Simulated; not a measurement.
**Single-point calculation, with input and output: InGaP₂**

System: InGaP₂ (8 atoms in the cell).
Method: DFT, r2SCAN, plane waves, PAW.

The structure was built on a prototype by a generator; it need not be a known phase. The run did not end well. The geometry comes from this level: r2SCAN. Figures and captions count atoms from 1; the log counts them from 0 in places.

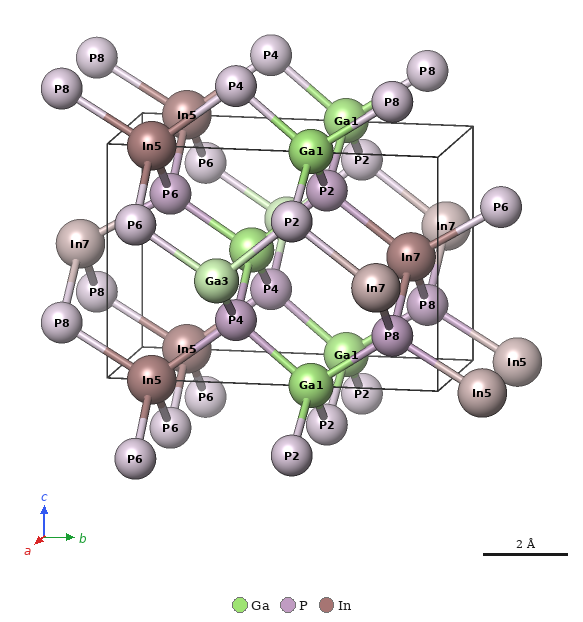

The input geometry (ball-and-stick view of the cell of the calculation, seen slightly off an axis; neighbours outside the cell are drawn fainter; atoms are numbered from 1 in the order of the input). An atom can appear more than once, as a periodic image.

The input:
```yaml
crystal:
  lattice:
    - [4.0046924716, 0.0, 0.0]
    - [0.0, 8.0499577415, 0.0]
    - [0.0, 0.0, 5.673637524]
  atoms:
    - { symbol: Ga, position: [0.0, 0.6163395555, 0.0026222227] }
    - { symbol: P, position: [0.5, 0.6108829474, 0.7689540483] }
    - { symbol: Ga, position: [0.5, 0.3836604445, 0.5026222227] }
    - { symbol: P, position: [0.0, 0.3891170526, 0.2689540483] }
    - { symbol: In, position: [0.0, 0.1343154238, -9.07956e-05] }
    - { symbol: P, position: [0.5, 0.1379008084, 0.7285145246] }
    - { symbol: In, position: [0.5, 0.8656845762, 0.4999092044] }
    - { symbol: P, position: [0.0, 0.8620991916, 0.2285145246] }
kpoints:
  mp_grid: { grid: [6, 4, 4] }
hamiltonian:
  xc: r2scan
scf:
  occupations: { method: fixed }
dielectric: {}
```

Run on 4 threads of Arm Neoverse V1, 24 GiB of memory available, shared host.

Launched with:
```bash
dft run input.yaml --threads 4 --pin off --max-ram 6451MiB --backend cpu --events-out ev --progress --plain --runs-dir out
```

The program's output:
```
Engine: dft, aarch64-unknown-linux-gnu
Pseudopotentials: kind: paw
Pseudopotential: Ga, paw, valence charge 13, recommended cutoff 500 eV (meta_gga), Ga.paw
Pseudopotential: P, paw, valence charge 5, recommended cutoff 500 eV (meta_gga), P.paw
Pseudopotential: In, paw, valence charge 13, recommended cutoff 500 eV (meta_gga), In.paw
Functional definition: r2SCAN
  parameter k0 = 0.174
  parameter k1 = 0.065
  parameter a1 = 4.9479
  exchange = r2scan_x(k0 = k0, k1 = k1, a1 = a1)
  correlation = r2scan_c
Crystal: 8 atoms, lattice volume = 182.904 Å³
Basis set: ecut = 500 eV, 4663 PW (Γ), exchange–correlation on 120×240×192 points (64 copies of the dense FFT grid, shifted against one another)
Bands: 44, of which v1, the nominal top of the filled ones, is band 36 counted from 1 (35 counted from 0)
Symmetry: 4 space group operations
k-points: 52 of 96 (irreducible under 1 space group operation, time reversal used)
Non-local potential: Ga, projectors of the file, l = 0: 2, l = 1: 2, l = 2: 3, l = 3: 1
Non-local potential: P, projectors of the file, l = 0: 2, l = 1: 2, l = 2: 2
Non-local potential: In, projectors of the file, l = 0: 2, l = 1: 2, l = 2: 2, l = 3: 2
PAW form: soft (Blöchl's): semilocal exchange-correlation on the pseudo side does not see the compensation charge
PAW frozen core: Ga, regenerated for the run's functional (the file was generated under x = pbe(κ = 0.804, μ = 0.2195149727645171), c = pbe(β = 0.06672455060314922))
PAW frozen core: P, regenerated for the run's functional (the file was generated under x = pbe(κ = 0.804, μ = 0.2195149727645171), c = pbe(β = 0.06672455060314922))
PAW frozen core: In, regenerated for the run's functional (the file was generated under x = pbe(κ = 0.804, μ = 0.2195149727645171), c = pbe(β = 0.06672455060314922))
PAW one-centre angular grid: Ga, 590 points (default); XC on 160 Gauss nodes
PAW one-centre angular grid: P, 302 points (default); XC on 160 Gauss nodes
PAW one-centre angular grid: In, 590 points (default); XC on 289 of its mesh's 2783 points in the sphere
Initial density: superposition of atomic densities (neutral atoms: chi_scale 0, normalization atom), corrected by the library's trained network
Initial wavefunctions: pseudopotential atomic-orbital guess
Functional: x = r2scan, c = r2scan; τ floored in thin density (d = 2e-4 eV/Å³)
SCF iter   1: F=—  HF=-21844.244730 eV  |F-HF|=—  |Δ(HF+E_count)|=         —  Δρ=7.61e-3  dr2=6.78e-2  dr2_τ=3.61e-2  ethr=1.77e-3  ⟨swp⟩=5.8  Hψ=8802  notcnv=0  defer=280
preconditioner: auto → Resta (q_TF=auto, 2.336 Å⁻¹)  ε∞=3.6  [insulator: Δε(μ)=1.390 eV  Ē_g=14.342 eV  n_scr=38 (ndim 8)  ℏωp=23.3 eV  f_vac=0.014  ε∞_Penn≈3.6]
SCF iter   2: F=—  HF=-21844.277479 eV  |F-HF|=—  |Δ(HF+E_count)|=   3.27e-2  Δρ=2.40e-3  dr2=6.42e-3  dr2_τ=3.26e-4  ethr=9.41e-5  ⟨swp⟩=3.0  Hψ=4790  notcnv=0  defer=312
SCF iter   3: F=—  HF=-21844.276667 eV  |F-HF|=—  |Δ(HF+E_count)|=   8.12e-4  Δρ=1.65e-3  dr2=2.59e-3  dr2_τ=5.67e-5  ethr=8.92e-6  ⟨swp⟩=2.0  Hψ=4107  notcnv=0  defer=312
SCF iter   4: F=—  HF=-21844.276928 eV  |F-HF|=—  |Δ(HF+E_count)|=   2.61e-4  Δρ=3.42e-4  dr2=1.92e-4  dr2_τ=6.55e-6  ethr=3.60e-6  ⟨swp⟩=2.6  Hψ=3551  notcnv=0  defer=312
SCF iter   5: F=—  HF=-21844.276975 eV  |F-HF|=—  |Δ(HF+E_count)|=   4.75e-5  Δρ=7.05e-5  dr2=1.14e-5  dr2_τ=5.43e-7  ethr=2.67e-7  ⟨swp⟩=2.8  Hψ=3847  notcnv=0  defer=312
SCF iter   6: F=—  HF=-21844.276979 eV  |F-HF|=—  |Δ(HF+E_count)|=   4.21e-6  Δρ=1.44e-5  dr2=1.04e-6  dr2_τ=2.70e-8  ethr=1.58e-8  ⟨swp⟩=2.6  Hψ=4264  notcnv=0  defer=311
SCF iter   7: F=—  HF=-21844.276950 eV  |F-HF|=—  |Δ(HF+E_count)|=   2.91e-5  Δρ=4.93e-6  dr2=5.53e-8  dr2_τ=4.05e-9  ethr=1.44e-9  ⟨swp⟩=3.0  Hψ=4000  notcnv=0  defer=312
SCF iter   8: F=—  HF=-21844.276950 eV  |F-HF|=—  |Δ(HF+E_count)|=   2.68e-8  Δρ=1.32e-6  dr2=4.18e-9  dr2_τ=3.24e-10  ethr=7.68e-11  ⟨swp⟩=2.2  Hψ=3384  notcnv=0  defer=312
SCF iter   9: F=—  HF=-21844.276950 eV  |F-HF|=—  |Δ(HF+E_count)|=   1.15e-9  Δρ=2.82e-7  dr2=1.92e-10  dr2_τ=1.81e-11  ethr=5.80e-12  ⟨swp⟩=2.9  Hψ=4397  notcnv=0  defer=312
SCF iter  10: F=-21844.276950 eV  HF=-21844.276950 eV  |F-HF|=7.28e-12  |Δ(HF+E_count)|=  9.09e-11  Δρ=8.56e-8  dr2=1.43e-11  dr2_τ=5.12e-13  ethr=1.00e-12  ⟨swp⟩=12.5  Hψ=9342  notcnv=0
SCF 1 converged in 10 iterations: F = -21844.276950 eV  dr2 = 1.43e-11
  greatest PAW one-centre occupation: 0.993 electrons in one spin orbital (limit 2), on the Ga atom at site 0 (counted from 0), in its partial waves of l = 2
DFPT response loops at Γ: preconditioner auto → Resta (q_TF=auto, 2.336 Å⁻¹)  ε∞=6.4 (no band partly filled); β = 1.00, the filter's whole step (`scf.mixing.beta` (0.50) is not read by the response loops at its default; to damp them type it under 1.00, their step now; it binds the ground state too); Broyden in place of MSR1
── the response to a field inside a basis, on 14×8×10 k-points: an SCF that follows is theirs, and a resumed run solves both again ──
Bands: 37, of which v1, the nominal top of the filled ones, is band 36 counted from 1 (35 counted from 0)
k-points: 140
Initial density: handed on by an earlier stage of this run
Initial wavefunctions: pseudopotential atomic-orbital guess (no wavefunctions were taken with the density)
Eigensolver: Dense (140 Hₖ)
SCF iter   1: F=—  HF=-21844.049969 eV  |F-HF|=—  |Δ(HF+E_count)|=         —  Δρ=4.30e-4  dr2=1.60e-4  dr2_τ=2.78e-5  ethr=1.00e-1
preconditioner: auto → Resta (q_TF=auto, 2.336 Å⁻¹)  ε∞=4.2  [insulator: Δε(μ)=1.684 eV  Ē_g=12.987 eV  n_scr=38 (ndim 8)  ℏωp=23.3 eV  f_vac=0.010  ε∞_Penn≈4.2]
SCF iter   2: F=—  HF=-21844.050089 eV  |F-HF|=—  |Δ(HF+E_count)|=   1.20e-4  Δρ=2.28e-4  dr2=4.53e-5  dr2_τ=2.57e-6  ethr=2.22e-7
SCF iter   3: F=—  HF=-21844.050146 eV  |F-HF|=—  |Δ(HF+E_count)|=   5.73e-5  Δρ=9.22e-5  dr2=1.05e-5  dr2_τ=3.34e-7  ethr=6.30e-8
SCF iter   4: F=—  HF=-21844.050155 eV  |F-HF|=—  |Δ(HF+E_count)|=   9.06e-6  Δρ=2.00e-5  dr2=1.03e-6  dr2_τ=2.02e-8  ethr=1.46e-8
SCF iter   5: F=-21844.050155 eV  HF=-21844.050155 eV  |F-HF|=5.86e-8  |Δ(HF+E_count)|=   9.43e-8  Δρ=6.41e-6  dr2=7.09e-8  dr2_τ=2.26e-9  ethr=1.43e-9
SCF 1 converged in 5 iterations: F = -21844.050155 eV  dr2 = 7.09e-8
  greatest PAW one-centre occupation: 0.993 electrons in one spin orbital (limit 2), on the Ga atom at site 2 (counted from 0), in its partial waves of l = 2
DFPT response loops at Γ: preconditioner auto → Resta (q_TF=auto, 2.336 Å⁻¹)  ε∞=6.0 (no band partly filled); β = 1.00, the filter's whole step (`scf.mixing.beta` (0.50) is not read by the response loops at its default; to damp them type it under 1.00, their step now; it binds the ground state too); Broyden in place of MSR1
Step cancelled. What follows is not a result of the run: it is the report of the run's own solve, on kpoints, which converged after 10 SCF iterations.
Free energy (F): -21844.276950 eV
Harris-Foulkes:  -21844.276950 eV  (|F-HF|=7.28e-12)
Internal energy: -21844.276950 eV  (E = F + TS)
E sigma→0 (E₀):  -21844.276950 eV
Fermi energy:    6.847432 eV
--- Per-component energies (eV) ---
  E_band       = -263.621894
  E_kinetic    = 996.134868
  E_local      = -7275.653431  (includes V_loc(G=0)·N_el)
  E_nonlocal   = 1724.324164
  E_hartree    = 3181.199901
  E_xc         = -759.270246
  E_vxc        = -591.133966  (∫ρ·V_xc dr)
  E_paw        = -14683.063550  (= ΣΔE_a)
  E_vpaw       = -1512.119027  (= ΣTr[D̂ρ^β])
  E_aug_tail   = -0.000066  (compensation charges beyond the density's cutoff)
  E_vtau       = 32.425729  (kinetic-family band-sum trace: ∫τ·v_τ [+ j·A + Jᵃ·Aᵃ] dr)
  E_ewald      = -5028.210175
  E_core_change = 0.261583  (= ΣΔE_core)
  E_smearing   = -0.000000  (= −TS)
  E_closure    = -0.000000  (closes the sum)
  Σ components = -21844.276950   (vs F -21844.276950, Δ=0.00e0)
--- Band table (eV; the first three rows and the last of 52) ---
  k-point 0: bands = ["-8.3032", "-8.2676", "-8.2538", "-8.2027", "-8.1959", "-8.1713", "-8.1405", "-8.1243", "-8.1163", "-8.1092", "-8.0451", "-7.9465", "-7.9203", "-7.8998", "-7.8549", "-7.8458", "-7.7905", "-7.7637", "-7.7579", "-7.7405", "-5.6889", "-3.8709", "-3.8318", "-2.9288", "0.3006", "1.5812", "1.6757", "3.5604", "3.6044", "4.1134", "4.2809", "5.5688", "5.7704", "6.7350", "6.7465", "6.8474", "8.3055", "8.5831", "8.9475", "10.1020", "10.4553", "11.0491", "11.0818", "11.0970"]
  k-point 1: bands = ["-8.2947", "-8.2711", "-8.2497", "-8.2075", "-8.1984", "-8.1768", "-8.1376", "-8.1258", "-8.1145", "-8.1102", "-8.0342", "-7.9661", "-7.9155", "-7.8942", "-7.8695", "-7.8569", "-7.7833", "-7.7600", "-7.7574", "-7.7419", "-5.4282", "-3.8752", "-3.7545", "-3.5300", "0.8047", "0.9174", "1.4578", "4.3221", "4.3570", "4.6425", "4.8004", "5.2343", "5.5132", "5.8204", "6.1637", "6.3608", "8.6494", "9.3382", "9.3767", "9.7375", "9.9754", "10.6205", "11.7880", "11.7989"]
  k-point 2: bands = ["-8.2803", "-8.2803", "-8.2324", "-8.2324", "-8.1882", "-8.1882", "-8.1312", "-8.1312", "-8.1121", "-8.1121", "-8.0042", "-8.0042", "-7.8971", "-7.8971", "-7.8781", "-7.8781", "-7.7693", "-7.7693", "-7.7475", "-7.7475", "-4.7019", "-4.7019", "-3.6617", "-3.6617", "0.4582", "0.4582", "3.2010", "3.2010", "4.9989", "4.9989", "5.1313", "5.1313", "5.7317", "5.7317", "5.9362", "5.9362", "8.5498", "8.5498", "9.5167", "9.5167", "10.4150", "10.4150", "11.8674", "11.8674"]
  k-point 51: bands = ["-8.2870", "-8.2870", "-8.2386", "-8.2386", "-8.1803", "-8.1803", "-8.1251", "-8.1251", "-8.1201", "-8.1201", "-8.0337", "-8.0337", "-7.8818", "-7.8818", "-7.8602", "-7.8602", "-7.7769", "-7.7769", "-7.7381", "-7.7381", "-3.5440", "-3.5440", "-3.1507", "-3.1507", "0.2916", "0.2916", "1.1368", "1.1368", "3.7197", "3.7197", "3.7959", "3.7959", "4.9253", "4.9253", "5.0220", "5.0220", "10.2224", "10.2224", "10.4222", "10.4222", "11.2389", "11.2389", "11.5839", "11.5839"]
End of that report.
Error: SIGTERM received: cancelled by the caller after 69 completed visits to k-points in the stopped stage of the field's basis
```

Outcome:

- outcome: stopped at the time limit
- space group (tolerance 0.01 Å): Pmn2₁ (31)
- wall time: 4.4 min (CPU time 17 min)
- peak memory: 3.6 GiB

What went wrong:

The run was cut off by its time limit, so the output is incomplete.
